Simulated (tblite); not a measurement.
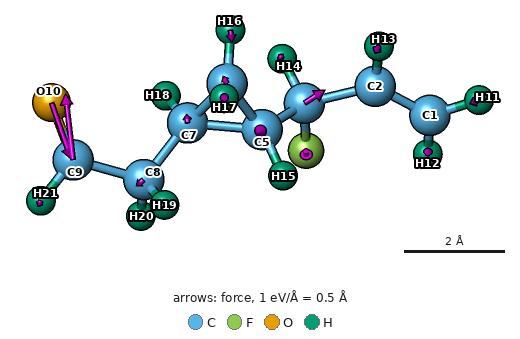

Starting geometry of C₈H₁₁FO with the computed forces as purple arrows. A ball-and-stick model, seen at a tilt.

Computed with GFN2-xTB geometry optimisation, gas phase in tblite 0.8.0. 

Question: Is this structure relaxed? If not, where do the atoms go?

Answer: It isn't relaxed: the largest force vector, on a C atom, is 2.73 eV/Å. The final displacements have little in common with the starting forces (cosine between the two patterns 0.22). The largest move after the best rigid fit is that of the F atom, 0.12 Å. By element the largest moves are F 0.12 Å, H 0.10 Å, O 0.05 Å, C 0.04 Å. Some distances before and after: C–O 1.232 → 1.197 Å, C–C 1.491 → 1.513 Å, C–F 1.365 → 1.386 Å, C–C 1.522 → 1.501 Å. Among the angles between lasting bonds that change: C–C–C 113.8° → 111.1°, C–C–H 108.1° → 110.2°. After 42 geometry steps the energy has fallen by 11.5 kJ/mol. The run took 0.25 s on 1 thread of Arm Neoverse V2, on a shared host.
